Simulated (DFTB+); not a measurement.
# Run report: CH₃AlCl₂, single-point calculation

CH₃AlCl₂, SMILES [CH3][Al]([Cl])[Cl], computed with GFN2-xTB, R-SCC, dispersion built in (DFTB+ 25.1).

The geometry comes from this level: GFN2-xTB.

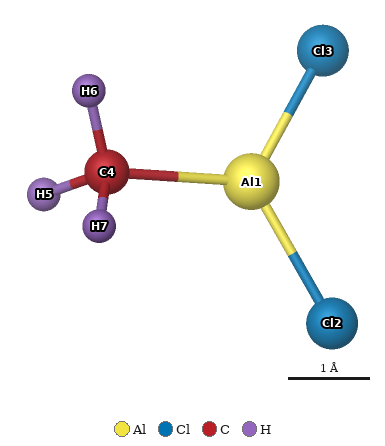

Figure 1. The structure as given in the input (ball-and-stick view, seen at a tilt; atoms are numbered from 1 in the order of the input). Sticks mark near contacts.

**The input (dftb_in.hsd)**
```
Geometry = GenFormat {
  <<< "geo.gen"
}

Hamiltonian = xTB {
  Method = "GFN2-xTB"
  MaxSCCIterations = 100
  Mixer = Anderson {}
  Filling = Fermi {
    Temperature [Kelvin] = 300
  }
}

Options {
  WriteResultsTag = Yes
}

ParserOptions {
  ParserVersion = 14
}
```

**File geo.gen**
```
7 C
Al Cl C H
   1  1      0.500040      0.875670      0.005820
   2  2      2.535230      0.915330      0.030170
   3  2     -0.480680      2.659300     -0.041910
   4  3     -0.489580     -0.848950      0.008550
   5  4     -0.590350     -1.251770     -1.002870
   6  4     -1.499850     -0.737270      0.405280
   7  4      0.025200     -1.612300      0.594960
```

Run on 1 thread of Intel Xeon @ 2.50GHz (Skylake/Cascade Lake), 64 GiB of memory available, shared host.

Run as:
```bash
dftb+ > run.log
```

**The program's output**
```
|  DFTB+ development version (commit: a23bfb2)

Reading input file 'dftb_in.hsd'
Parser version: 14

--------------------------------------------------------------------------------

Processed input in HSD format written to 'dftb_pin.hsd'

Starting initialization...
--------------------------------------------------------------------------------
OpenMP threads:              1
Chosen random seed:          1628646112
Current stacksize:           unlimited
Mode:                        Static calculation
Self consistent charges:     Yes
SCC-tolerance:                 0.100000E-04
Max. scc iterations:                    100
Shell resolved Hubbard:      Yes
Spin polarisation:           No
Nr. of up electrons:            12.000000
Nr. of down electrons:          12.000000
Periodic boundaries:         No
Electronic solver:           Relatively robust
Mixer:                       Anderson mixer
Mixing parameter:                  0.050000
Nr. of chrg. vectors to mix:              4
Max. SCC-cycles:                        100
tblite library version:      0.3.0
-> parametrization:          GFN2-xTB
-> repulsion:                Yes
-> dispersion:               Yes
-> halogen bonding:          No
-> electrostatics:           Yes
   -> isotropic:             Yes
   -> anisotropic:           Yes
   -> third-order:           Yes
Electronic temperature:              0.950045E-03 H      0.258520E-01 eV
Initial charges:             Set automatically (system chrg:   0.000E+00)
Included shells:            Al:  s, p, d
                            Cl:  s, p, d
                             C:  s, p
                             H:  s
Extra options:
                             Mulliken analysis

--------------------------------------------------------------------------------

***  Geometry step: 0

 iSCC Total electronic   Diff electronic      SCC error
    1   -0.13855384E+02    0.00000000E+00    0.26793759E+01
    2   -0.13862779E+02   -0.13855384E+02    0.26930302E+01
    3   -0.13861286E+02   -0.73949532E-02    0.26904664E+01
    4   -0.14020729E+02    0.14925763E-02    0.46983672E+00
    5   -0.14037378E+02   -0.15944305E+00    0.40369867E+00
    6   -0.14007326E+02   -0.16648650E-01    0.42786152E+00
    7   -0.14035795E+02    0.30051968E-01    0.47931258E+00
    8   -0.14047989E+02   -0.28468511E-01    0.11780419E+00
    9   -0.14047221E+02   -0.12194198E-01    0.68532267E-01
   10   -0.14047148E+02    0.76743759E-03    0.30848786E-01
   11   -0.14047309E+02    0.72852948E-04    0.21271515E-01
   12   -0.14047292E+02   -0.16058471E-03    0.10950103E-01
   13   -0.14047302E+02    0.16606659E-04    0.11586191E-01
   14   -0.14047324E+02   -0.97381482E-05    0.12821644E-01
   15   -0.14047364E+02   -0.21608254E-04    0.13978092E-01
   16   -0.14047374E+02   -0.39902000E-04    0.13388194E-01
   17   -0.14047380E+02   -0.10608016E-04    0.11519539E-01
   18   -0.14047442E+02   -0.54140764E-05    0.11656507E-01
   19   -0.14047459E+02   -0.62428473E-04    0.10972881E-01
   20   -0.14047521E+02   -0.17129469E-04    0.45031920E-02
   21   -0.14047515E+02   -0.61787727E-04    0.35931453E-02
   22   -0.14047499E+02    0.59390537E-05    0.33240612E-02
   23   -0.14047502E+02    0.15606820E-04    0.20872224E-02
   24   -0.14047501E+02   -0.28217548E-05    0.17955966E-02
   25   -0.14047495E+02    0.93174215E-06    0.15383754E-02
   26   -0.14047493E+02    0.64644241E-05    0.14332015E-02
   27   -0.14047490E+02    0.22217646E-05    0.13598010E-02
   28   -0.14047494E+02    0.23492030E-05    0.11930186E-02
   29   -0.14047494E+02   -0.32563513E-05    0.11424926E-02
   30   -0.14047494E+02   -0.37406764E-06    0.10116437E-02
   31   -0.14047496E+02   -0.36267644E-06    0.80559052E-03
   32   -0.14047497E+02   -0.14953372E-05    0.75963600E-03
   33   -0.14047504E+02   -0.93646442E-06    0.55696112E-03
   34   -0.14047506E+02   -0.72359336E-05    0.46884145E-03
   35   -0.14047508E+02   -0.17008454E-05    0.35474051E-03
   36   -0.14047511E+02   -0.24120365E-05    0.41273402E-03
   37   -0.14047511E+02   -0.27347115E-05    0.41512832E-03
   38   -0.14047515E+02   -0.44487285E-06    0.27617799E-03
   39   -0.14047515E+02   -0.34610025E-05    0.23025842E-03
   40   -0.14047515E+02   -0.22692265E-06    0.18345893E-03
   41   -0.14047515E+02   -0.79115940E-07    0.13689925E-03
   42   -0.14047515E+02   -0.99354970E-07    0.11952398E-03
   43   -0.14047516E+02   -0.90242843E-07    0.11859312E-03
   44   -0.14047515E+02   -0.29520915E-06    0.11921271E-03
   45   -0.14047515E+02    0.86688592E-07    0.11503489E-03
   46   -0.14047515E+02    0.22638055E-06    0.10133065E-03
   47   -0.14047515E+02    0.32431964E-06    0.95078302E-04
   48   -0.14047514E+02    0.13322507E-06    0.80428453E-04
   49   -0.14047514E+02    0.34260257E-06    0.75841463E-04
   50   -0.14047514E+02    0.13070356E-06    0.68445378E-04
   51   -0.14047514E+02    0.18937645E-06    0.52449389E-04
   52   -0.14047514E+02    0.31411791E-06    0.48503248E-04
   53   -0.14047513E+02    0.15480528E-06    0.52261711E-04
   54   -0.14047513E+02    0.27655961E-06    0.55904905E-04
   55   -0.14047513E+02    0.17306928E-06    0.54191988E-04
   56   -0.14047513E+02    0.12052096E-06    0.39288757E-04
   57   -0.14047513E+02    0.20135720E-06    0.37807144E-04
   58   -0.14047513E+02    0.10585447E-07    0.22745893E-04
   59   -0.14047513E+02   -0.18358769E-07    0.17192604E-04
   60   -0.14047513E+02    0.17338651E-07    0.17853985E-04
   61   -0.14047513E+02    0.99467226E-08    0.18147861E-04
   62   -0.14047513E+02   -0.44237403E-07    0.17823049E-04
   63   -0.14047513E+02   -0.12733716E-07    0.15251161E-04
   64   -0.14047513E+02   -0.59793219E-07    0.14128691E-04
   65   -0.14047513E+02   -0.18707459E-07    0.13097545E-04
   66   -0.14047513E+02   -0.18924302E-07    0.10018188E-04
   67   -0.14047513E+02   -0.73803902E-07    0.98276383E-05

Total Energy:                      -13.9690244032 H         -380.1165 eV
Extrapolated to 0K:                -13.9690244032 H         -380.1165 eV
Total Mermin free energy:          -13.9690244032 H         -380.1165 eV
Force related energy:              -13.9690244032 H         -380.1165 eV

--------------------------------------------------------------------------------
--------------------------------------------------------------------------------
SCC                                    +       0.07 ( 96.8%)       0.14 ( 98.6%)
--------------------------------------------------------------------------------
Missing                                +       0.00 (  3.2%)       0.00 (  1.4%)
Total                                  =       0.07 (100.0%)       0.14 (100.0%)
--------------------------------------------------------------------------------
```

**File detailed.out**
```
Fermi distribution function

Calculation with static geometry

********************************************************************************
 iSCC Total electronic   Diff electronic      SCC error
   67   -0.14047513E+02   -0.73803902E-07    0.98276383E-05
********************************************************************************

 Total charge:    -0.00000000

 Atomic gross charges (e)
 Atom           Charge
    1       0.33131155
    2      -0.16630225
    3      -0.16546578
    4      -0.20683755
    5       0.06824933
    6       0.06955670
    7       0.06948800

Nr. of electrons (up):     24.00000000
Atom populations (up)
 Atom       Population
    1       2.66868845
    2       7.16630225
    3       7.16546578
    4       4.20683755
    5       0.93175067
    6       0.93044330
    7       0.93051200

l-shell populations (up)
 Atom Sh.   l       Population
    1   1   0       0.99365147
    1   2   1       0.66716556
    1   3   2       1.00787142
    2   1   0       1.95006946
    2   2   1       5.21716660
    2   3   2      -0.00093380
    3   1   0       1.94980447
    3   2   1       5.21657616
    3   3   2      -0.00091485
    4   1   0       1.05042059
    4   2   1       3.15641696
    5   1   0       0.93175067
    6   1   0       0.93044330
    7   1   0       0.93051200

Orbital populations (up)
 Atom Sh.   l   m       Population  Label
    1   1   0   0       0.99365147  s
    1   2   1  -1       0.31370372  p_y
    1   2   1   0       0.11621716  p_z
    1   2   1   1       0.23724469  p_x
    1   3   2  -2       0.06349040  d_xy
    1   3   2  -1       0.22812653  d_yz
    1   3   2   0       0.19677028  d_z2
    1   3   2   1       0.22904212  d_xz
    1   3   2   2       0.29044210  d_x2-y2
    2   1   0   0       1.95006946  s
    2   2   1  -1       1.80969235  p_y
    2   2   1   0       1.77692436  p_z
    2   2   1   1       1.63054989  p_x
    2   3   2  -2       0.00017838  d_xy
    2   3   2  -1      -0.00056434  d_yz
    2   3   2   0      -0.00005973  d_z2
    2   3   2   1       0.00031672  d_xz
    2   3   2   2      -0.00080484  d_x2-y2
    3   1   0   0       1.94980447  s
    3   2   1  -1       1.66894560  p_y
    3   2   1   0       1.77707679  p_z
    3   2   1   1       1.77055378  p_x
    3   3   2  -2       0.00017759  d_xy
    3   3   2  -1      -0.00026818  d_yz
    3   3   2   0      -0.00034937  d_z2
    3   3   2   1      -0.00032198  d_xz
    3   3   2   2      -0.00015291  d_x2-y2
    4   1   0   0       1.05042059  s
    4   2   1  -1       1.11523977  p_y
    4   2   1   0       0.99875261  p_z
    4   2   1   1       1.04242458  p_x
    5   1   0   0       0.93175067  s
    6   1   0   0       0.93044330  s
    7   1   0   0       0.93051200  s

Fermi level:                        -0.3260984287 H           -8.8736 eV
Band energy:                       -13.5667031336 H         -369.1688 eV
TS:                                  0.0000000000 H            0.0000 eV
Band free energy (E-TS):           -13.5667031336 H         -369.1688 eV
Extrapolated E(0K):                -13.5667031336 H         -369.1688 eV
Input / Output electrons (q):     24.0000000000     24.0000000000

Energy H0:                         -14.0844358650 H         -383.2570 eV
Energy SCC:                          0.0369227799 H            1.0047 eV
Total Electronic energy:           -14.0475130851 H         -382.2523 eV
Repulsive energy:                    0.0824972133 H            2.2449 eV
Total energy:                      -13.9690244032 H         -380.1165 eV
Extrapolated to 0:                 -13.9690244032 H         -380.1165 eV
Total Mermin free energy:          -13.9690244032 H         -380.1165 eV
Force related energy:              -13.9690244032 H         -380.1165 eV

Non-constrained calculation

SCC converged

Dipole moment:   -0.37733387   -0.65145492    0.00041379 au
Dipole moment:   -0.95908711   -1.65583339    0.00105175 Debye
```

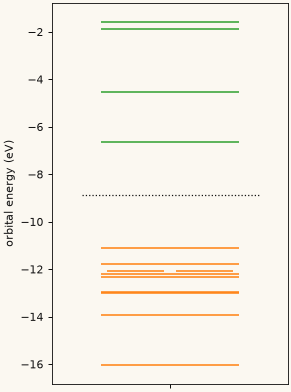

Figure 2. Orbital energies near the frontier; the dotted line parts filled from empty levels, and levels within 0.02 eV of each other stand side by side. Highest filled −11.10 eV, lowest empty −6.64 eV, 4.46 eV apart.

**Summary**

- outcome: converged
- Mermin free energy: −13.969024 hartree
- basis functions: 34
- HOMO: −11.10 eV
- LUMO: −6.64 eV
- dipole moment: 1.91 D
- peak memory: 0.073 GiB

**Remarks**

Settings chosen away from the usual ones: mixer.

The DFTB+ run behind this (7 atoms in its input) took 0.18 s of wall time on one thread of Intel Xeon Platinum 8259CL (Skylake/Cascade Lake). The machine was shared with other jobs.
